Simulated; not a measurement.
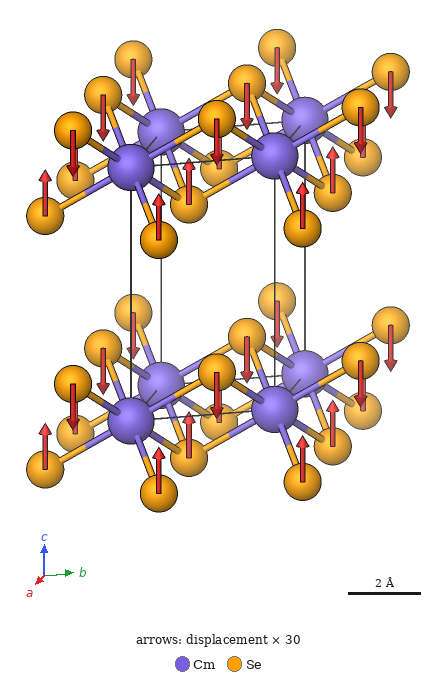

This is a relaxation of a crystal of CmSe$_{2}$ (built on the CdI2 type). The starting structure is drawn; red arrows show the displacements (the part carried along by the change of the cell is left out), 30 times their true length.

The picture is a ball-and-stick view of the cell of the calculation, seen slightly off an axis.

Case: volume × 1.070.

All numbers below come from DFT PBE, spin-orbit coupling, plane waves, PAW.

Input file:
```yaml
crystal:
  lattice:
    - [4.2289711494, 0.0, 0.0]
    - [-2.1144855747, 3.6623964473, 0.0]
    - [0.0, 0.0, 7.2791633306]
  atoms:
    - { symbol: Cm, position: [0.0, 0.0, 0.0], spin: 6.14, spin_axis: [0.0, 0.0, 1.0] }
    - { symbol: Se, position: [0.3333333333, 0.6666666667, 0.207772416] }
    - { symbol: Se, position: [0.6666666667, 0.3333333333, 0.792227584] }
basis:
  ecutwfc: 420
  ecutrho_ratio: 4
kpoints:
  mp_grid: { grid: [10, 10, 6] }
hamiltonian:
  xc: pbe
scf:
  occupations: { method: gaussian, width: 0.05 }
output:
  forces: true
  stress: true
  eigenvalues: true
  populations: true
magnetization:
  noncollinear: true
  spin_orbit: true
relax:
  f_tol: 0.01
  max_steps: 40
  cell: { stress_tol: 0.1, fix: [volume] }
```

What did the optimiser do to the structure, and how much energy did it gain?

Answer. The energy falls by 3.8 meV per atom in 4 accepted moves (5 points after the start). The largest force component goes from 0.2 to 0.0027 eV/Å. The pressure goes from −1.22 to −0.15 GPa. At 1 point the geometry stayed and the basis and grid were re-selected for the new cell (energy shift of less than 0.05 meV per atom at most each time). The largest moves relative to the cell, 0.045 Å, are those of Se2 and Se3. Se2 goes along −c. Cm stays in place. The drawn cell changes at constant volume: a = b 4.229 → 4.187 Å (−1.0 %), c 7.279 → 7.425 Å (+2.0 %). Some distances before and after: Cm1–Se2 2.872 → 2.844 Å. The space group stays P-3m1 (No. 164). The run may lie on a higher electronic state than the lowest, so the end point isn't shown to be the ground-state structure.

The PBE fixed-volume relaxation with spin-orbit coupling behind this (3 atoms in its input) needed 96 s of wall time on 4 threads (processor not recorded). The program was a development build.
